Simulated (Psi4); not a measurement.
## Single-point calculation of C₃H₁₂AlN

C₃H₁₂AlN, computed with CAM-B3LYP/def2-SVP, RKS (Psi4 1.11).

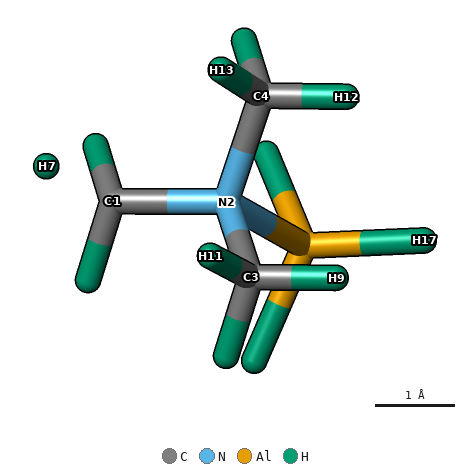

Fig. 1: The structure as given in the input (stick view, seen at a tilt; atoms are numbered from 1 in the order of the input). Sticks mark near contacts.

## The input (job.py)
```python
import psi4

psi4.set_memory(1600000000)
psi4.set_num_threads(1)
psi4.set_output_file('output.dat', False)

molecule = psi4.geometry("""
0 1
C
N 1 1.467098
C 2 1.467106 1 110.13121
C 2 1.467105 1 110.13158 3 -121.64072
Al 2 2.053259 1 108.79691 3 119.1797
H 1 1.090076 2 109.23115 4 178.6189
H 1 1.6442 6 109.48838 2 -121.29489
H 1 1.090086 6 108.73449 2 119.12265
H 3 1.090078 2 109.2323 1 178.61368
H 3 1.090083 9 108.73413 2 119.13471
H 3 1.096133 9 109.48275 10 119.57532
H 4 1.090081 2 109.233 1 -178.55378
H 4 1.096127 12 109.48232 2 121.29024
H 4 1.09007 12 108.73426 13 119.57641
H 5 1.605835 2 99.82558 1 -59.93386
H 5 1.605847 15 117.15125 6 -80.01274
H 5 1.605837 15 117.14702 6 132.92921
units angstrom
symmetry c1
""")

result, w = psi4.energy('cam-b3lyp/def2-SVP', return_wfn=True)
print(f'cam-b3lyp/def2-SVP energy: {result:.10f} Eh')
```

Launch command:
```bash
python job.py
```

## What the program printed
```
Psi4 1.11 release

   => Loading Basis Set <=

    Name: DEF2-SVP
    Role: ORBITAL
    Keyword: BASIS

         ---------------------------------------------------------
                                   SCF
                              RKS Reference
                        1 Threads,   1525 MiB Core
         ---------------------------------------------------------

  ==> Geometry <==

    Molecular point group: c1
    Full point group: C1

    Geometry (in Angstrom), charge = 0, multiplicity = 1:

       Center              X                  Y                   Z               Mass
    ------------   -----------------  -----------------  -----------------  -----------------
         C           -0.367066660609    -0.204979936593    -1.609980574959    12.000000000000
         N           -0.367066660609    -0.204979936593    -0.142882574959    14.003074004430
         C           -0.367066660609    -1.582455905639     0.362053034735    12.000000000000
         C           -1.539783206697     0.517629486244     0.362061585899    12.000000000000
         AL           1.330013065022     0.742696933083     0.518707537283    26.981538530000
         H            0.521946340127    -0.723637046175    -1.969029837565     1.007825032230
         H           -1.710918541067    -0.954377188759    -2.189514458209     1.007825032230
         H           -0.341097865906     0.823947081473    -1.969038092067     1.007825032230
         H           -0.342165715528    -1.565458126324     1.451714020784     1.007825032230
         H            0.522382822522    -2.097949711340    -0.000475171242     1.007825032230
         H           -1.262503056571    -2.117420831006     0.025135028238     1.007825032230
         H           -1.511698079378     0.530835964526     1.451700700981     1.007825032230
         H           -2.464963313577     0.035324124678     0.026029283633     1.007825032230
         H           -1.512584852994     1.544981167682    -0.001340914233     1.007825032230
         H            2.447164603860    -0.201889009369    -0.143437374213     1.007825032230
         H            1.110057008769     2.190419722663    -0.140430267170     1.007825032230
         H            1.112496443035     0.619136871614     2.104939519352     1.007825032230

  Running in c1 symmetry.

  Rotational constants: A =      0.15368  B =      0.09114  C =      0.09111 [cm^-1]
  Rotational constants: A =   4607.15336  B =   2732.17337  C =   2731.44527 [MHz]
  Nuclear repulsion =  251.573105929727006

  Charge       = 0
  Multiplicity = 1
  Electrons    = 50
  Nalpha       = 25
  Nbeta        = 25

  ==> Algorithm <==

  SCF Algorithm Type is DF.
  DIIS enabled.
  MOM disabled.
  Fractional occupation disabled.
  Guess Type is SAD.
  Energy threshold   = 1.00e-06
  Density threshold  = 1.00e-06
  Integral threshold = 1.00e-12

  ==> Primary Basis <==

  Basis Set: DEF2-SVP
    Blend: DEF2-SVP
    Number of shells: 68
    Number of basis functions: 134
    Number of Cartesian functions: 139
    Spherical Harmonics?: true
    Max angular momentum: 2

  ==> DFT Potential <==

   => LibXC <=

    Version 7.1.2

   => Composite Functional: CAM-B3LYP <=

    CAM-B3LYP Hyb-GGA Exchange-Correlation Functional

    Deriv               =              1
    GGA                 =           TRUE
    Meta                =          FALSE

    Exchange Hybrid     =           TRUE
    MP2 Hybrid          =          FALSE

   => Exchange Functionals <=

    0.3500         Becke 88 [omega = 0.3300]
    0.4600   Short-range recipe for B88 functional - erf [omega = 0.3300]

   => Exact (HF) Exchange <=

    0.4600            HF,LR [omega = 0.3300]
    0.1900               HF

   => Correlation Functionals <=

    0.1900   Vosko, Wilk & Nusair (VWN5)
    0.8100   Lee, Yang & Parr

   => LibXC Density Thresholds  <==

    XC_HYB_GGA_XC_CAM_B3LYP:  1.00E-14

   => Molecular Quadrature <=

    Radial Scheme          =       TREUTLER
    Pruning Scheme         =           NONE
    Nuclear Scheme         =       TREUTLER

    Blocking Scheme        =         OCTREE
    BS radius alpha        =              1
    Pruning alpha          =              1
    Radial Points          =             75
    Spherical Points       =            302
    Total Points           =         360463
    Total Blocks           =           2680
    Max Points             =            256
    Max Functions          =            133
    Weights Tolerance      =       1.00E-15

   => Loading Basis Set <=

    Name: (DEF2-SVP AUX)
    Role: JKFIT
    Keyword: DF_BASIS_SCF

  ==> Integral Setup <==

  DFHelper Memory: AOs need 0.264 GiB; user supplied 0.264 GiB.
  SCF_SUBTYPE=INCORE selected. In-core MEM_DF algorithm will be used.
  Using in-core AOs.

  ==> MemDFJK: Density-Fitted J/K Matrices <==

    J tasked:                   Yes
    K tasked:                   Yes
    wK tasked:                  Yes
    Omega:                3.300E-01
    Memory [MiB]:               270
    Algorithm:                 Core
    Schwarz Cutoff:           1E-12
    Mask sparsity (%):       0.8688
    Fitting Condition:        1E-10

   => Auxiliary Basis Set <=

  Basis Set: (DEF2-SVP AUX)
    Blend: DEF2-UNIVERSAL-JKFIT
    Number of shells: 210
    Number of basis functions: 646
    Number of Cartesian functions: 755
    Spherical Harmonics?: true
    Max angular momentum: 4

  Cached 50.0% of DFT collocation blocks in 0.554 [GiB].

  Minimum eigenvalue in the overlap matrix is 6.4405668549E-03.
  Reciprocal condition number of the overlap matrix is 9.1575554384E-04.
    Using symmetric orthogonalization.

  ==> Pre-Iterations <==

  SCF Guess: Superposition of Atomic Densities via on-the-fly atomic UHF (no occupation information).

   -------------------------
    Irrep   Nso     Nmo
   -------------------------
     A        134     134
   -------------------------
    Total     134     134
   -------------------------

  ==> Iterations <==

                           Total Energy        Delta E     RMS |[F,P]|

   @DF-RKS iter SAD:  -417.61746992523825   -4.17617e+02   0.00000e+00
   @DF-RKS iter   1:  -418.11367234183854   -4.96202e-01   4.49239e-03 DIIS/ADIIS
   @DF-RKS iter   2:  -418.14740634920031   -3.37340e-02   4.32842e-03 DIIS/ADIIS
   @DF-RKS iter   3:  -418.33255133846541   -1.85145e-01   6.38866e-04 DIIS/ADIIS
   @DF-RKS iter   4:  -418.33533694438535   -2.78561e-03   2.51460e-04 DIIS/ADIIS
   @DF-RKS iter   5:  -418.33581453684974   -4.77592e-04   4.60432e-05 DIIS
   @DF-RKS iter   6:  -418.33583191657578   -1.73797e-05   1.32180e-05 DIIS
   @DF-RKS iter   7:  -418.33583350694170   -1.59037e-06   3.80062e-06 DIIS
   @DF-RKS iter   8:  -418.33583365183762   -1.44896e-07   5.73362e-07 DIIS
  Energy and wave function converged.

  ==> Post-Iterations <==

   Electrons on quadrature grid:
      Ntotal   =   49.9997744963 ; deviation = -2.255e-04

    Orbital Energies [Eh]
    ---------------------

    Doubly Occupied:

       1A    -56.052903     2A    -14.479519     3A    -10.349888
       4A    -10.313908     5A    -10.313904     6A     -4.158914
       7A     -2.717440     8A     -2.712487     9A     -2.712482
      10A     -1.063625    11A     -0.823630    12A     -0.815219
      13A     -0.698130    14A     -0.608376    15A     -0.583549
      16A     -0.574072    17A     -0.504331    18A     -0.479678
      19A     -0.473363    20A     -0.469532    21A     -0.457092
      22A     -0.423327    23A     -0.365649    24A     -0.323293
      25A     -0.322947

    Virtual:

      26A      0.014862    27A      0.066513    28A      0.107671
      29A      0.120024    30A      0.125417    31A      0.137297
      32A      0.140147    33A      0.154937    34A      0.168227
      35A      0.168584    36A      0.178713    37A      0.185505
      38A      0.195413    39A      0.218320    40A      0.234064
      41A      0.246752    42A      0.248022    43A      0.355989
      44A      0.357880    45A      0.424865    46A      0.425578
      47A      0.444685    48A      0.450012    49A      0.462156
      50A      0.512485    51A      0.539036    52A      0.591893
      53A      0.595856    54A      0.617031    55A      0.621627
      56A      0.641719    57A      0.668405    58A      0.671149
      59A      0.686884    60A      0.690226    61A      0.694437
      62A      0.700307    63A      0.700326    64A      0.730988
      65A      0.741814    66A      0.763558    67A      0.783486
      68A      0.784005    69A      0.851928    70A      0.875334
      71A      0.885918    72A      0.887817    73A      0.972076
      74A      0.993109    75A      1.021563    76A      1.083616
      77A      1.159571    78A      1.224324    79A      1.262553
      80A      1.330752    81A      1.392789    82A      1.478184
      83A      1.501762    84A      1.519526    85A      1.535751
      86A      1.539178    87A      1.576013    88A      1.577308
      89A      1.608528    90A      1.666842    91A      1.675041
      92A      1.710660    93A      1.720237    94A      1.735898
      95A      1.787131    96A      1.790291    97A      1.826040
      98A      1.840102    99A      1.844529   100A      1.848640
     101A      1.882329   102A      1.892402   103A      1.892893
     104A      1.898736   105A      1.985020   106A      2.000829
     107A      2.028838   108A      2.059924   109A      2.061970
     110A      2.090323   111A      2.151261   112A      2.211613
     113A      2.234995   114A      2.264962   115A      2.275003
     116A      2.286078   117A      2.355573   118A      2.400921
     119A      2.429915   120A      2.461244   121A      2.476392
     122A      2.677703   123A      2.679682   124A      2.742248
     125A      2.749913   126A      2.789805   127A      2.869982
     128A      2.922747   129A      2.929205   130A      2.970014
     131A      3.105779   132A      3.123876   133A      3.183890
     134A      3.184133

    Final Occupation by Irrep:
              A
    DOCC [    25 ]
    NA   [    25 ]
    NB   [    25 ]

  @DF-RKS Final Energy:  -418.33583365183762

   => Energetics <=

    Nuclear Repulsion Energy =            251.5731059297270065
    One-Electron Energy =               -1071.1597980614340031
    Two-Electron Energy =                 434.9834727353998574
    DFT Exchange-Correlation Energy =     -33.7326142555304997
    Empirical Dispersion Energy =           0.0000000000000000
    VV10 Nonlocal Energy =                  0.0000000000000000
    Total Energy =                       -418.3358336518376177

Computation Completed

Properties will be evaluated at   0.000000,   0.000000,   0.000000 [a0]

Properties computed using the SCF density matrix

 Multipole Moments:

 ------------------------------------------------------------------------------------
     Multipole            Electronic (a.u.)      Nuclear  (a.u.)        Total (a.u.)
 ------------------------------------------------------------------------------------

 L = 1.  Multiply by 2.5417464519 to convert [e a0] to [Debye]
 Dipole X            :          2.8794531           -4.4497006           -1.5702475
 Dipole Y            :          1.6074778           -2.4844693           -0.8769915
 Dipole Z            :          1.2510874           -1.7497415           -0.4986541
 Magnitude           :                                                    1.8663995

 ------------------------------------------------------------------------------------

	total time  =         13 seconds =       0.22 minutes
```

## Standard output
```
cam-b3lyp/def2-SVP energy: -418.3358336518 Eh
```

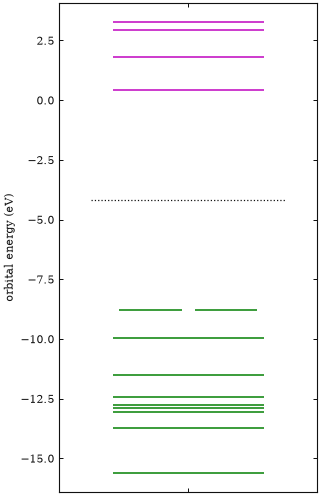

Fig. 2: Orbital energies near the frontier; the dotted line parts filled from empty levels, and levels within 0.02 eV of each other stand side by side. Highest filled −8.79 eV, lowest empty 0.40 eV, 9.19 eV apart.

## Results in brief

| quantity | value |
| --- | --- |
| outcome | converged |
| total energy | −418.335834 hartree |
| basis functions | 134 |
| HOMO | −8.79 eV |
| LUMO | 0.40 eV |
| dipole moment | 4.74 D |
| hardware | 1 thread of Intel Xeon (Granite Rapids), 64 GiB of memory available, shared host |
| wall time | 14 s |
| peak memory | 1.1 GiB |
